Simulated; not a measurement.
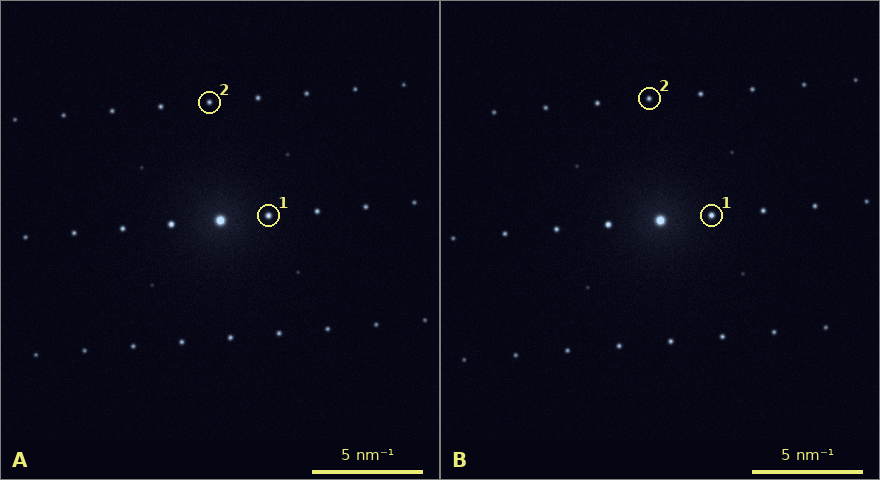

Kinematic electron diffraction patterns (200 kV, B = 0.5 Å², same scale) along [011] of the run's own cell, for the start and the end of one relaxation of CdH3 with the program, DFT PBE, scalar-relativistic, plane waves, PAW. k mesh 12×12×8. The start is a generated model structure, and the relaxation ends in the nearest stationary point of its symmetry, not necessarily the ground state. Spot 1 is -1 0 0 and spot 2 is 1 -2 2 in both.

Start structure:

```
Cd H
1.0
     4.86374    0.00000    0.00000
    -2.43187    4.21212    0.00000
     0.00000    0.00000    5.30429
Cd H
2 6
Direct
  0.00000 0.00000 0.00000
  0.00000 0.00000 0.50000
  0.29606 0.00000 0.25000
  0.29606 0.29606 0.75000
  0.00000 0.29606 0.25000
  0.70394 0.00000 0.75000
  0.70394 0.70394 0.25000
  0.00000 0.70394 0.75000
```

**Which pattern belongs to the start structure, and which to the relaxed one?**

B is the start: its cell gives d(1) = 4.212 Å, d(2) = 1.792 Å and an angle of 90.0°. A is the relaxed structure, with d(1) = 4.477 Å (+6.3 %), d(2) = 1.849 Å (+3.2 %) and 90.0°.

**What did the relaxation do to the structure and the energy?**

The volume changed by +12.8 % to 15.32 Å³ an atom; with the mean shift removed, the atoms moved by up to 0.09 Å relative to the cell (H most); the space group stayed P6_3/mcm (No. 193); the free energy fell by 2.7 meV an atom. Relaxed cell: a = 5.170 Å, b = 5.170 Å, c = 5.294 Å, α = 90.00°, β = 90.00°, γ = 120.00°.

Timing: the PBE cell relaxation behind this (8 atoms in its input) took 3.8 min on one thread of AMD EPYC 7R43 (Zen 3), with a peak memory of 0.59 GiB. Command: `dft run input.yaml --threads 1 --pin off --max-ram 2560MiB --backend cpu --events-out ev --progress --plain --runs-dir out`. The host was shared with other jobs. The program was a development build.
